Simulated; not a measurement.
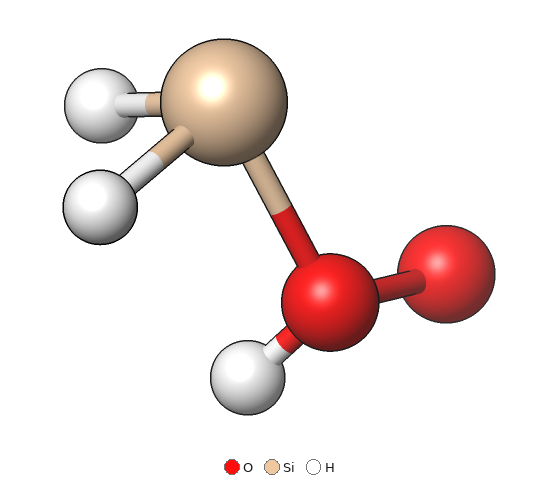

The species has charge −1 and is a spin singlet. Computed geometry: PBE0-D4/def2-TZVPD optimisation. No frequency run is at hand to confirm it as a minimum. Level of theory: RHF-CCSD(T), frozen core/def2-TZVPPD.

Predict the main results.

The species is H3O2Si(-).
- T1 diagnostic: 0.020

The CCSD(T)/def2-TZVPPD run behind this (6 atoms in its input) took 34 s of wall time on 2 threads of Arm Neoverse V2. The host was shared, so the time is rough. The program was a development build.
